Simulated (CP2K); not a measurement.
**CH9BN2Si (SMILES CN([SiH3])BN) at GFN1-xTB**

Aim: the energy change on altering one bond length of CH9BN2Si at GFN1-xTB, from 2 runs. 

Program for the calculation: CP2K 2026.2.

2 further runs of the same task are left out: 1 that didn't finish, 1 set aside as unsound or not needed.

## (1) Starting point

CH9BN2Si: 14 atoms, total charge 0, spin state singlet. SMILES: `CN([SiH3])BN`. The shape comes from a force field and isn't a relaxed structure. This is one conformer, not always the lowest.

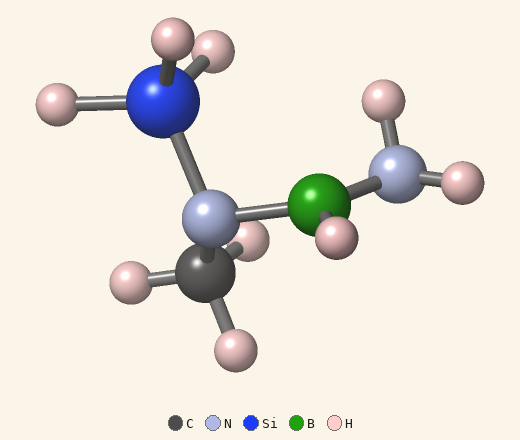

The structure, seen from a chosen angle (carbon dark grey, nitrogen light blue, silicon blue, boron green, hydrogen pink).

## (2) Energy and forces at GFN1-xTB

gas.inp

```
&GLOBAL
   PROJECT_NAME gas
   RUN_TYPE ENERGY_FORCE
   PRINT_LEVEL MEDIUM
&END GLOBAL

&FORCE_EVAL
   METHOD Quickstep
   &DFT
      &QS
         METHOD XTB
         EPS_DEFAULT 1.0E-10
         &XTB
            GFN_TYPE 1
            CHECK_ATOMIC_CHARGES F
         &END XTB
      &END QS
      &POISSON
         PERIODIC NONE
         POISSON_SOLVER ANALYTIC
      &END POISSON
      &SCF
         SCF_GUESS ATOMIC
         EPS_SCF 1.0E-07
         MAX_SCF 100
         ADDED_MOS 8
         &DIAGONALIZATION
            ALGORITHM STANDARD
         &END DIAGONALIZATION
         &MIXING
            METHOD BROYDEN_MIXING
            ALPHA 0.3
            NBUFFER 8
         &END MIXING
         &SMEAR ON
            METHOD FERMI_DIRAC
            ELECTRONIC_TEMPERATURE [K] 300
         &END SMEAR
      &END SCF
      # extra output
      &PRINT
         &MOMENTS
            PERIODIC F
            REFERENCE COM
            MAX_MOMENT 1
         &END MOMENTS
         &MO ON
            ENERGIES T
            OCCUPATION_NUMBERS T
            NDIGITS 6
            &EACH
               QS_SCF 0
            &END EACH
            ADD_LAST NUMERIC
         &END MO
         &HIRSHFELD OFF
         &END HIRSHFELD
      &END PRINT
   &END DFT
   &SUBSYS
      &CELL
         ABC 16 15.2 17.3
         PERIODIC NONE
      &END CELL
      &COORD
         UNIT bohr
         C     -2.8139912     0.8259993     0.5482095
         N     -1.1466858    -1.1990312     0.1574142
         Si     1.0244205    -1.3086353     2.7053319
         B      0.4454084    -0.8753211    -2.3434494
         N      1.7319340     1.5204736    -2.9954049
         H     -4.2900562     1.0125153    -1.0569238
         H     -1.8555221     2.7642914     0.6540342
         H     -3.9344098     0.6529004     2.2780648
         H     -0.2588925    -1.8290659     5.1752040
         H      2.3923933     1.1342136     3.0284751
         H      2.9330439    -3.3189260     2.3088674
         H      0.1615716    -2.4798876    -3.8535295
         H      2.3443942     1.3906495    -4.8239039
         H      3.2418252     1.6544552    -1.7277766
      &END COORD
      &TOPOLOGY
         &CENTER_COORDINATES
         &END CENTER_COORDINATES
      &END TOPOLOGY
   &END SUBSYS
   &PRINT
      &FORCES ON
      &END FORCES
   &END PRINT
&END FORCE_EVAL
```

The run is started by

```console
OMP_NUM_THREADS=1 cp2k.psmp gas.inp > gas.out
```

Output:

```text
CP2K| version string:                                       CP2K version 2026.2
[...]
 GLOBAL| Method name                                                        CP2K
[...]
 GLOBAL| Run type                                                   ENERGY_FORCE
[...]
                             - Atoms:                                         14
[...]
                             - Spherical basis functions:                     43
[...]
 Number of electrons:                                                         30
[...]
     1 NoMix/Diag. 0.30E+00    0.0     0.77164457       -16.5212134162 -1.65E+01
[...]
    42 Broy./Diag. 0.30E+00    0.0     0.00000007       -16.6451847280 -2.29E-08
  *** SCF run converged in    42 steps ***
[...]
  Fermi energy:                                                -0.28721675979859
[...]
 TB_DIPOLE| Moment [Debye]          0.95033695       0.66500094      -0.99118257
 TB_DIPOLE| Derivative [a.u.]       0.00000000       0.00000000       0.00000000
[...]
 ENERGY| Total FORCE_EVAL ( QS ) energy [hartree]            -16.645184717216559
 FORCES| Atomic forces [hartree/bohr]
 FORCES|   Atom     x               y               z               |f|
 FORCES|      1 -4.77739314E-02  6.71491234E-02 -1.78758374E-02   8.43261457E-02
 FORCES|      2  6.72779987E-02 -2.00461273E-02 -1.35976396E-02   7.15057489E-02
 FORCES|      3  3.99574913E-03 -8.04218105E-03  1.15211136E-02   1.46074894E-02
 FORCES|      4 -2.38489149E-02  1.45779304E-02  1.38884936E-02   3.12118095E-02
 FORCES|      5  1.17479968E-02 -3.83482687E-02  1.68365430E-02   4.34979807E-02
 FORCES|      6  2.20433806E-02 -5.45279341E-03  1.97928999E-02   3.01231219E-02
 FORCES|      7 -1.00871938E-02 -1.90676605E-02 -2.42561310E-03   2.17073894E-02
 FORCES|      8  2.27245435E-03 -4.22916609E-03  1.98829540E-03   5.19646160E-03
 FORCES|      9  3.26589576E-03  2.32879493E-03 -1.48332025E-02   1.53659773E-02
 FORCES|     10 -5.21101978E-03 -9.51053648E-03 -1.49447177E-03   1.09470762E-02
 FORCES|     11 -8.32316151E-03  6.60969789E-03 -1.07758804E-03   1.06828985E-02
 FORCES|     12  2.18069966E-03 -3.99908086E-03 -5.19702915E-03   6.91065921E-03
 FORCES|     13  2.65126160E-03  5.79824125E-03  1.10187465E-02   1.27303403E-02
[...]
```

Run time: 0.3 s. Hardware: 1 thread of Arm Neoverse V2, shared host.

## (3) The distorted shape

mol.inp

```
&FORCE_EVAL
   METHOD QUICKSTEP
   &DFT
      CHARGE 0
      MULTIPLICITY 1
      &QS
         METHOD XTB
         EPS_DEFAULT 1.0E-10
         &XTB
            GFN_TYPE 1
            CHECK_ATOMIC_CHARGES F
         &END XTB
      &END QS
      &POISSON
         PERIODIC NONE
         POISSON_SOLVER ANALYTIC
      &END POISSON
      ! SCF settings
      &SCF
         SCF_GUESS ATOMIC
         EPS_SCF 1.0E-07
         MAX_SCF 100
         ADDED_MOS 8
         &DIAGONALIZATION
            ALGORITHM STANDARD
         &END DIAGONALIZATION
         &MIXING
            METHOD BROYDEN_MIXING
            ALPHA 0.3
            NBUFFER 8
         &END MIXING
         &SMEAR ON
            METHOD FERMI_DIRAC
            ELECTRONIC_TEMPERATURE [K] 300
         &END SMEAR
      &END SCF
      &PRINT
         &MOMENTS
            PERIODIC F
            REFERENCE COM
            MAX_MOMENT 1
         &END MOMENTS
         &MO ON
            ENERGIES T
            OCCUPATION_NUMBERS T
            NDIGITS 6
            &EACH
               QS_SCF 0
            &END EACH
            ADD_LAST NUMERIC
         &END MO
         &HIRSHFELD OFF
         &END HIRSHFELD
      &END PRINT
   &END DFT
   &SUBSYS
      ! box in angstrom
      &CELL
         ABC [angstrom] 16 15.2 17.3
         PERIODIC NONE
      &END CELL
      &COORD
         UNIT bohr
         C     -2.9508187     0.5816596     0.5158877
         N     -1.2835133    -1.4433709     0.1250923
         Si     0.8875930    -1.5529750     2.6730100
         B      0.3085809    -1.1196608    -2.3757712
         N      1.5951065     1.2761339    -3.0277268
         H     -4.4268838     0.7681756    -1.0892457
         H     -1.9923496     2.5199517     0.6217123
         H     -4.0712373     0.4085607     2.2457430
         H     -0.3957200    -2.0734056     5.1428821
         H      2.3923933     1.1342136     3.0284751
         H      2.7962164    -3.5632657     2.2765455
         H      0.0247441    -2.7242273    -3.8858514
         H      2.2075667     1.1463098    -4.8562258
         H      3.1049977     1.4101155    -1.7600985
      &END COORD
      &TOPOLOGY
         &CENTER_COORDINATES
         &END CENTER_COORDINATES
      &END TOPOLOGY
   &END SUBSYS
   ! extra output
   &PRINT
      &FORCES ON
      &END FORCES
   &END PRINT
&END FORCE_EVAL

&GLOBAL
   PROJECT mol
   RUN_TYPE ENERGY_FORCE
   PRINT_LEVEL MEDIUM
&END GLOBAL
```

The run is started by

```console
OMP_NUM_THREADS=1 cp2k.psmp -i mol.inp > mol.out 2>&1
```

Output:

```text
CP2K| version string:                                       CP2K version 2026.2
[...]
 GLOBAL| Method name                                                        CP2K
[...]
 GLOBAL| Run type                                                   ENERGY_FORCE
[...]
                             - Atoms:                                         14
[...]
                             - Spherical basis functions:                     43
[...]
 Number of electrons:                                                         30
[...]
     1 NoMix/Diag. 0.30E+00    0.0     0.76106747       -16.5132989048 -1.65E+01
[...]
    36 Broy./Diag. 0.30E+00    0.0     0.00000002       -16.6375545140  5.16E-07
  *** SCF run converged in    36 steps ***
[...]
  Fermi energy:                                                -0.28704590006527
[...]
 TB_DIPOLE| Moment [Debye]          0.85179605       0.47241227      -1.00219585
 TB_DIPOLE| Derivative [a.u.]       0.00000000       0.00000000       0.00000000
[...]
 ENERGY| Total FORCE_EVAL ( QS ) energy [hartree]            -16.637554555225826
 FORCES| Atomic forces [hartree/bohr]
 FORCES|   Atom     x               y               z               |f|
 FORCES|      1 -4.80010566E-02  6.72863077E-02 -1.79466139E-02   8.45791321E-02
 FORCES|      2  6.82322276E-02 -1.92105120E-02 -1.26941790E-02   7.20126574E-02
 FORCES|      3  1.58329322E-02  1.37802150E-02  1.37231609E-02   2.50779029E-02
 FORCES|      4 -2.36327976E-02  1.49423769E-02  1.37347526E-02   3.11516802E-02
 FORCES|      5  1.16435964E-02 -3.86636618E-02  1.67672222E-02   4.37217545E-02
 FORCES|      6  2.20119784E-02 -5.46520278E-03  1.97652845E-02   3.00842501E-02
 FORCES|      7 -1.01311669E-02 -1.92148719E-02 -2.46847423E-03   2.18619581E-02
 FORCES|      8  2.26078861E-03 -4.23039594E-03  1.97800025E-03   5.18843906E-03
 FORCES|      9  3.88204668E-03  3.71335880E-03 -1.47939507E-02   1.57391326E-02
 FORCES|     10 -1.90151713E-02 -3.47840554E-02 -4.49275577E-03   3.98960162E-02
 FORCES|     11 -7.63847697E-03  7.77546583E-03 -1.02430161E-03   1.09477574E-02
 FORCES|     12  2.12989852E-03 -4.03605705E-03 -5.20626397E-03   6.92325131E-03
 FORCES|     13  2.64964110E-03  5.80194196E-03  1.09951686E-02   1.27112887E-02
[...]
```

It took 0.3 s on 1 thread of Arm Neoverse V2, shared host.

## (4) Summary of results

Level: GFN1-xTB.

| quantity | value |
| --- | --- |
| first shape: total energy | -16.64518 Eh |
| first shape: dipole moment (from atomic charges alone) | 1.53 D |
| first shape: HOMO energy | -10.55 eV |
| first shape: LUMO energy | -6.92 eV |
| first shape: HOMO–LUMO gap | 3.63 eV |
| first shape: dispersion energy | -13.38 kJ/mol |
| first shape: largest force on an atom | 4.336 eV/Å |
| distorted shape: total energy | -16.63755 Eh |
| distorted shape: dipole moment (from atomic charges alone) | 1.40 D |
| distorted shape: HOMO energy | -10.56 eV |
| distorted shape: LUMO energy | -6.91 eV |
| distorted shape: HOMO–LUMO gap | 3.64 eV |
| distorted shape: dispersion energy | -13.38 kJ/mol |
| distorted shape: largest force on an atom | 4.349 eV/Å |
| energy change with the Si3–H10 bond stretched from 1.491 to 1.641 Å | 0.208 eV |

What this shows: With the Si3–H10 bond stretched from 1.491 to 1.641 Å the energy rises by 0.21 eV (20.0 kJ/mol). The first shape isn't relaxed at this level, so the change isn't measured from a minimum. The largest force (first shape) is 4.34 eV/Å: the shape isn't a stationary point for this species at this level. The dipole (first shape) comes from point charges on the atoms alone, without atomic dipoles, so it is partial. The dipole (distorted shape) comes from point charges on the atoms alone, without atomic dipoles, so it is partial.
